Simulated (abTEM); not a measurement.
# Simulated microscope pictures of ZrAl₃ along [001]

ZrAl₃, cubic, space group Pm3̄m (No. 221), with a = 4.108 Å. Multislice simulation (abTEM) with 200 keV electrons focused to a probe of 21 mrad half-angle, through 33 Å of crystal along [001], averaged over 2 snapshots of vibrating atoms. The potential is that of free atoms plus the change by bonding from a density by PBE in GPAW (a 450 eV cutoff and 6 × 6 × 6 k-points). The annular bright-field detector collects from 10 to 21 mrad. Symbols in the lower left quarter mark the atom columns.

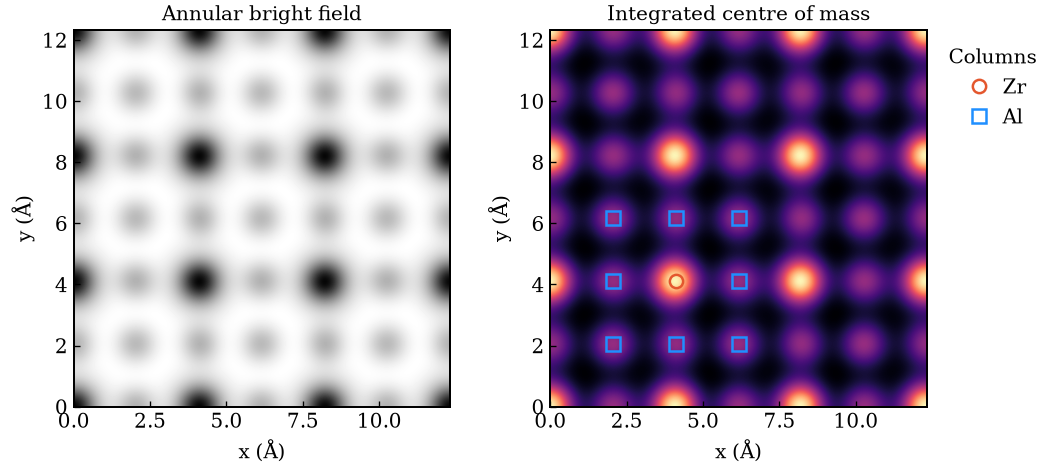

In the annular bright field atoms are dark: the Zr column lies about 32 % under the open gap and Al about 9 %. The integrated centre-of-mass signal is built from the deflection of the beam and is bright on the atoms; here the Zr column is the brightest and Al the faintest of the columns.

The structure is taken as given: this run doesn't tell whether it is the form that the compound takes at room conditions.

Measured cost: 21 s on 1 thread of Arm Neoverse N1, shared host (abTEM, STEM image, ZrAl3).
